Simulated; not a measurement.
# The crystal structure of GeSe₂

GeSe₂ (space group I4₁/acd, No. 142), a = 7.548 Å and c = 10.743 Å. This is the relaxed structure, by PBE.

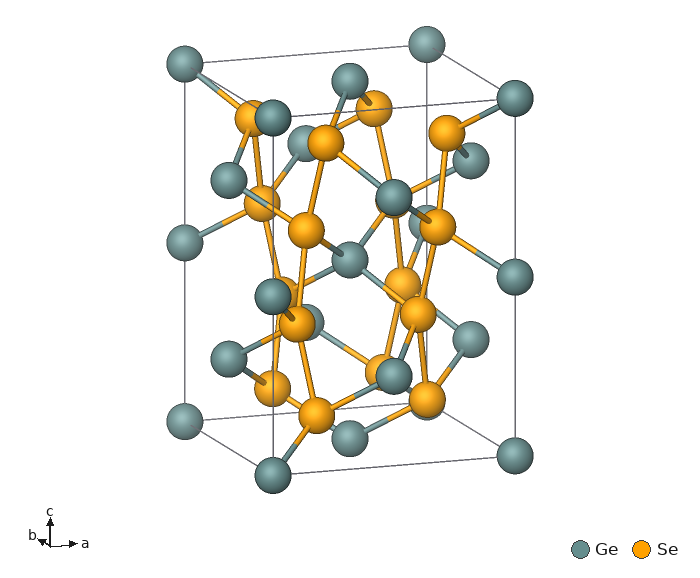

Thin lines mark the conventional cell.

Around each Ge lie four Se, at the corners of a distorted tetrahedron, 2.73 Å away. Around each Se lie two Ge and two Se, 2.73–2.76 Å away. Taken together, the bonds run through the whole crystal in three dimensions.

With 8 formula units in a cell of 612.0 Å³ the density is 5.00 g/cm³. This arrangement was built for the calculation; it isn't taken from a measured crystal.

Measured cost: 5.6 min on 4 threads of Arm Neoverse V2, shared host (cell relaxation, PBE, GeSe2, 12 atoms, k-mesh 6×6×6, cutoff 420 eV).
